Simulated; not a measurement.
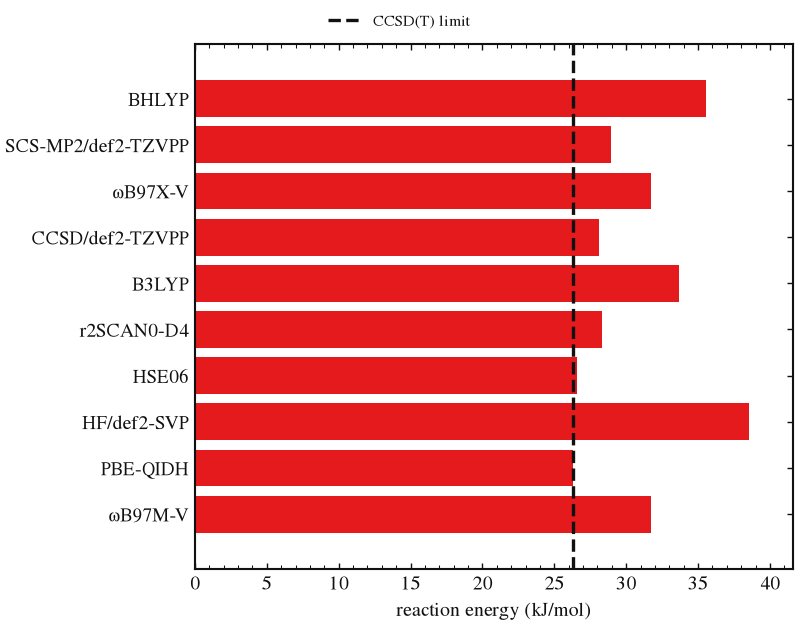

Electronic reaction energy of CH₆AlClSi ([CH3][AlH][SiH2]Cl) + H₂Se ([SeH2]) → CH₇AlSeSi ([CH3][AlH][SiH2][SeH]) + HCl (Cl) (SMILES in brackets) at several levels (functionals in def2-TZVPP unless a basis is named), isolated molecules at PBE0-D4 triple-zeta geometries, minima by their frequencies, no zero-point or thermal terms. The line is frozen-core CCSD(T) at the basis limit (MP2 extrapolated from triple and quadruple zeta, plus CCSD(T) less MP2 in a smaller set). PBE-QIDH holds a correlation term that converges slowly with the basis, so part of the distance to the limit is basis error. No dispersion term is added to BHLYP, B3LYP, HSE06 and PBE-QIDH. The distance of SCS-MP2/def2-TZVPP, CCSD/def2-TZVPP and HF/def2-SVP to the limit includes basis error.

Q: Which level comes closest to the line (CCSD(T) limit), and which misses most?

A: Closest PBE-QIDH (26.3 kJ/mol), against 26.3 kJ/mol; farthest HF/def2-SVP (38.5 kJ/mol).

Q: Give the values.

A:
| level | kJ/mol | less CCSD(T) limit |
| --- | --- | --- |
| BHLYP | 35.6 | 9.3 |
| SCS-MP2/def2-TZVPP | 28.9 | 2.6 |
| ωB97X-V | 31.7 | 5.4 |
| CCSD/def2-TZVPP | 28.1 | 1.8 |
| B3LYP | 33.7 | 7.4 |
| r2SCAN0-D4 | 28.3 | 2.0 |
| HSE06 | 26.6 | 0.3 |
| HF/def2-SVP | 38.5 | 12.2 |
| PBE-QIDH | 26.3 | 0.0 |
| ωB97M-V | 31.7 | 5.4 |
| CCSD(T) limit | 26.3 | 0.0 |

Caveats: no scalar relativity up to krypton; outer-core shells are correlated without core-valence functions, which makes the correlated values less sure; one conformer of each flexible molecule.
